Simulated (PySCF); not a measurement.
**C3H2ClF (SMILES FC1=C(Cl)C1): density, localisation and related maps**

The calculation's input:

```
{"job": {"kind": "nmr", "xc": "PBE0", "basis": "pcSseg-1"}, "charge": 0, "multiplicity": 1}
F     -0.475126     2.125067    -0.202688
C     -0.104341     0.867357    -0.083555
C      0.824160    -0.031526     0.007388
Cl     2.431149    -0.503363     0.064934
C     -0.612461    -0.537022     0.039552
H     -1.020635    -1.040336    -0.829698
H     -1.039414    -0.875274     0.976990
```

Command:

```sh
OMP_NUM_THREADS=1 python probes_run.py task.json out
```

Geometry: GFN2-xTB.

These are results of PBE0/pcSseg-1, SCF density, gas phase, non-relativistic in PySCF, not measurements.

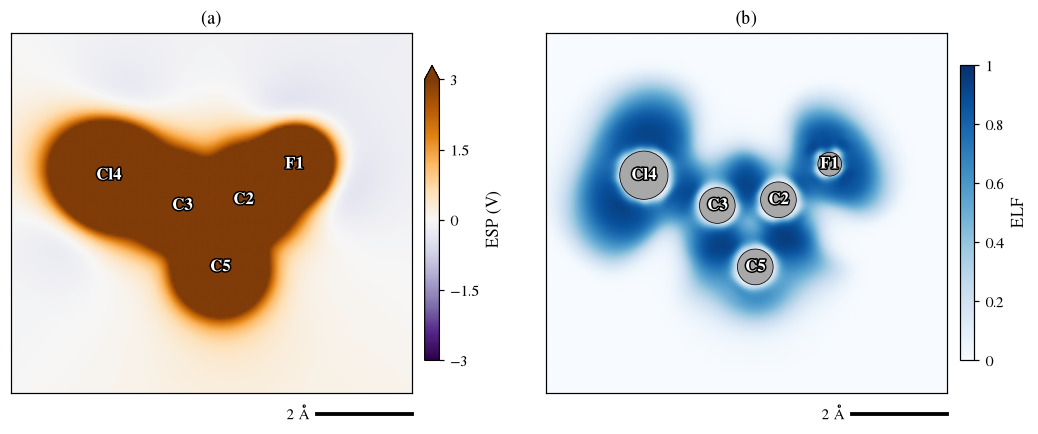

Figure 1. (a) electrostatic potential; (b) electron localisation function on the plane of atoms F1, C2 and C3. Grey discs cover the atomic cores in the ELF map.

Q: What does the map show?

A: The section cuts through F, C and Cl sites.
C–C (1.30 Å): the ELF peaks at about 0.80 between the atoms: a short, multiple covalent bond.
C–F (1.32 Å): the ELF peaks at about 0.85 between the atoms; a shared but strongly polarised pair.
C–Cl (1.68 Å): the ELF peaks at about 0.90 between the atoms: localised, covalent bonding.
C–C (1.50 Å): the ELF peaks at about 0.80 between the atoms: localised, covalent bonding.
The ELF also peaks beside Cl4 and F1, away from the bonds: lone-pair regions.
In this plane, outside the dense part of the molecule, the potential is most negative (−0.4 V) near F1.

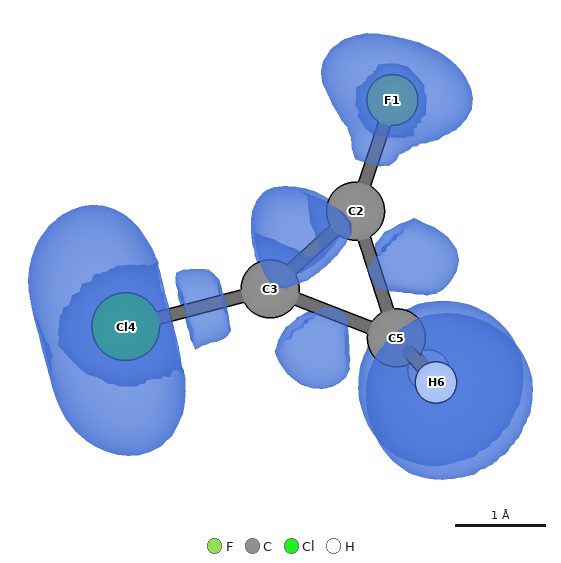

Figure 2. Isosurface of the ELF at 0.75 (blue), seen across its widest extent. Core shells and regions of very low density are left out.

Q: Describe the localisation domains.

A: The surface consists of three regions between bonded C–C atoms (shared pairs), one region between bonded C–Cl atoms (shared pairs), two regions around hydrogen nuclei, one region on F in which the atom's valence shell and bonds are merged and one ring or bowl of non-bonding electrons around Cl.

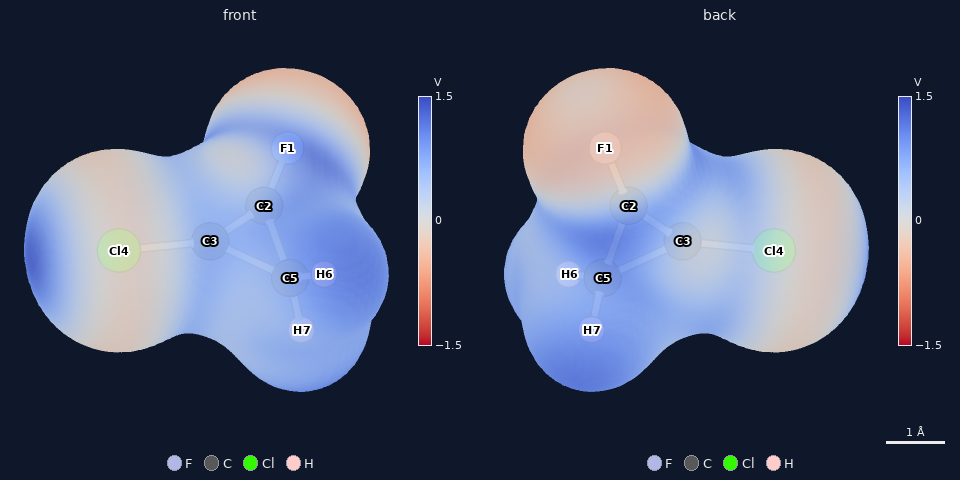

Figure 3. The electrostatic potential painted on the density surface at 0.004 e/bohr³, seen from the front and from behind; the colour scale runs from red (negative) to blue (positive).

Q: Where is the surface potential most negative and most positive?

A: The most negative region (about −0.4 V) lies over F1, the most positive (about +1.2 V) over Cl4. Cl4 shows a σ-hole: about +1.2 V at the tip opposite its bond, against about −0.1 V on its flanks.

Q: How polar is the molecule by this calculation?

A: Its dipole moment is 0.89 D.

Time and hardware: the PBE0/pcSseg-1 NMR shielding run behind this (7 atoms in its input) took 14 s (wall time) on one thread of Arm Neoverse N1, with a peak memory of 0.44 GiB. The host was shared with other jobs, which can slow a run.
